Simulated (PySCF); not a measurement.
# C4H4N2 (pyridazine) at 4 levels

Aim: a comparison of 4 runs (HF/def2-SVP, B3LYP/6-31G*, PBE/pcseg-1, M06-2X/def2-TZVP) of C4H4N2 (pyridazine). 

The calculation is run with PySCF 2.14.0.

## (1) The system as given

C4H4N2 has 10 atoms, charge 0, and is taken as a singlet. SMILES: `c1ccnnc1`. Geometry: relaxed at PBE0-D4/def2-TZVP.

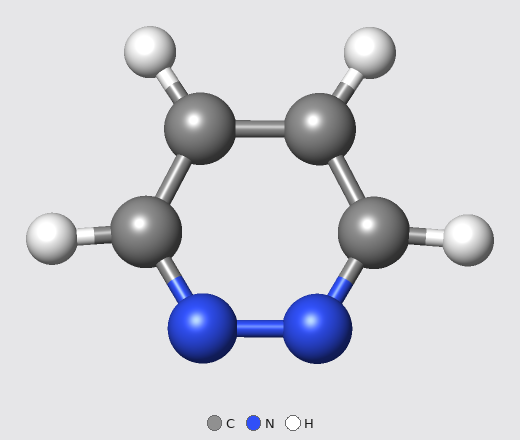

The structure, seen from a chosen angle (carbon grey, nitrogen blue, hydrogen white).

## (2) Energy and forces at HF/def2-SVP (run 1)

start.xyz reads:

```xyz
10
C4H4N2
C      0.803840    -0.300940    -0.624370
C      0.096680    -1.007380     0.320000
C     -0.915560    -0.325760     0.983100
N     -1.221050     0.943460     0.750710
N     -0.543580     1.620300    -0.154280
C      0.435220     1.023630    -0.820750
H      1.611460    -0.744790    -1.194130
H      0.309250    -2.045690     0.544970
H     -1.519820    -0.811820     1.742120
H      0.943560     1.649000    -1.547370
```

job.py reads:

```python
from pyscf import gto, scf

mol = gto.M(
    atom='start.xyz',
    spin=0,
    charge=0,
    verbose=4,
    basis='def2-svp',
    max_memory=1860,
)

hf = scf.RHF(mol)
hf.conv_tol = 1e-10
hf.kernel()
if not hf.converged:
    hf = hf.newton().run(hf.mo_coeff, hf.mo_occ)

e_tot = hf.e_tot
print('E = %.10f Eh' % e_tot)
grad = hf.nuc_grad_method().kernel()
hf.analyze()
```

Launch:

```
OMP_NUM_THREADS=1 python job.py
```

What it wrote:

```text
PySCF version 2.14.0

[... 98 lines left out ...]
MO #9   energy= -1.10916740471638  occ= 2
[... 18 lines left out ...]
MO #28  energy= 0.326436620917958  occ= 0
[... 18 lines left out ...]
MO #47  energy= 0.902505303196158  occ= 0
[... 18 lines left out ...]
MO #66  energy= 1.63360990627455   occ= 0
[... 18 lines left out ...]
MO #85  energy= 2.61389314251715   occ= 0
[... 18 lines left out ...]
MO #104 energy= 4.09068613334204   occ= 0
[... 117 lines left out ...]
Dipole moment(X, Y, Z, Debye):  2.46283, -3.57813, -0.83242
```

Run time: 8.4 s. Hardware: 1 thread of Arm Neoverse V2, shared host; peak memory 0.23 GiB.

## (3) Energy and gradient at B3LYP/6-31G(d) (Cartesian functions) (run 2)

job.py reads:

```python
# pyridazine
from pyscf import gto, dft

mol = gto.M(
    atom=[
    ('C', (0.803840, -0.300940, -0.624370)),
    ('C', (0.096680, -1.007380, 0.320000)),
    ('C', (-0.915560, -0.325760, 0.983100)),
    ('N', (-1.221050, 0.943460, 0.750710)),
    ('N', (-0.543580, 1.620300, -0.154280)),
    ('C', (0.435220, 1.023630, -0.820750)),
    ('H', (1.611460, -0.744790, -1.194130)),
    ('H', (0.309250, -2.045690, 0.544970)),
    ('H', (-1.519820, -0.811820, 1.742120)),
    ('H', (0.943560, 1.649000, -1.547370)),
],
    verbose=4,
    basis='6-31g*',
    max_memory=1860,
    cart=True,
)

calc0 = dft.RKS(mol, xc='b3lyp')
calc0.grids.level = 5
calc0.conv_tol = 1e-10
calc0.kernel()
if not calc0.converged:
    calc0 = calc0.newton().run(calc0.mo_coeff, calc0.mo_occ)

etot = calc0.e_tot
print('E = %.10f Eh' % etot)
grad = calc0.nuc_grad_method().kernel()
calc0.analyze()
```

Launch:

```
OMP_NUM_THREADS=1 python job.py
```

What it wrote:

```text
PySCF version 2.14.0

[... 109 lines left out ...]
MO #8   energy= -0.83079217745064  occ= 2
[... 17 lines left out ...]
MO #26  energy= 0.131195542322879  occ= 0
[... 17 lines left out ...]
MO #44  energy= 0.679563660883216  occ= 0
[... 17 lines left out ...]
MO #62  energy= 1.35887015509718   occ= 0
[... 17 lines left out ...]
MO #80  energy= 2.29563845016313   occ= 0
[... 17 lines left out ...]
MO #98  energy= 4.57537818635842   occ= 0
[... 111 lines left out ...]
Dipole moment(X, Y, Z, Debye):  2.26825, -3.29542, -0.76666
```

Wall time 37 s (1 thread of Arm Neoverse V2, shared host); peak memory 1 GiB.

Run 3 isn't shown in full; the table further down has it.

## (4) Energy and gradient at M06-2X/def2-TZVP (run 4)

run.py reads:

```python
import pyscf.grad
from pyscf import gto, dft

mol = gto.M(
    atom='''
C      1.519037    -0.568694    -1.179888
C      0.182699    -1.903672     0.604712
C     -1.730158    -0.615597     1.857790
N     -2.307450     1.782881     1.418636
N     -1.027217     3.061923    -0.291547
C      0.822447     1.934380    -1.550993
H      3.045218    -1.407449    -2.256579
H      0.584398    -3.865794     1.029844
H     -2.872044    -1.534117     3.292130
H      1.783070     3.116158    -2.924106
''',
    basis='def2-tzvp',
    verbose=3,
    unit='bohr',
    spin=0,
    max_memory=1860,
)

calc0 = dft.RKS(mol)
calc0.xc = 'm06-2x'
calc0.grids.level = 5
calc0.conv_tol = 1e-10
calc0.kernel()
if not calc0.converged:
    calc0 = calc0.newton().run(calc0.mo_coeff, calc0.mo_occ)

e_final = calc0.e_tot
print('E(%s) = %.9f' % ('M06-2X', e_final))
grad = calc0.Gradients().kernel()
dip = calc0.dip_moment()
pop, q = calc0.mulliken_pop()
```

Launch:

```
OMP_NUM_THREADS=1 python run.py
```

What it wrote:

```text
converged SCF energy = -264.272395067403
[... 9 lines left out ...]
Dipole moment(X, Y, Z, Debye):  2.33387, -3.39080, -0.78882
[... 221 lines left out ...]
charge of    9H =      0.14990
```

It took 6.7 min on 1 thread of Arm Neoverse V2, shared host; peak memory 1.8 GiB.

## (5) Overview of the runs

```csv
run,level,Cartesian functions,integration grid,energy (Eh),dipole moment (D),HOMO energy (eV),LUMO energy (eV),wall time
1,HF/def2-SVP,no,–,-262.446956,4.42,-10.58,2.40,8.4 s
2,B3LYP/6-31G* (Cartesian functions),yes,5,-264.286774,4.07,-6.24,-1.31,37 s
3,PBE/pcseg-1,no,5,-263.918923,4.11,-5.20,-2.50,41 s
4,M06-2X/def2-TZVP,no,5,-264.272395,4.19,-8.35,-0.59,6.7 min
```

## (6) Results

| quantity | value |
| --- | --- |
| run 4: total energy | -264.27240 Eh |
| run 4: dipole moment | 4.19 D |
| run 4: HOMO energy | -8.35 eV |
| run 4: LUMO energy | -0.59 eV |
| run 4: HOMO–LUMO gap | 7.76 eV |
| run 4: largest force on an atom | 0.165 eV/Å |

The dipole moment (its size) runs from 4.07 D (B3LYP/6-31G*) to 4.42 D (HF/def2-SVP). The two ends differ in method and basis. The HOMO–LUMO gap runs from 2.70 eV (PBE/pcseg-1) to 12.98 eV (HF/def2-SVP). Totals of different functionals can't be ranked against each other. All runs together took 8.2 min, the longest 6.7 min.
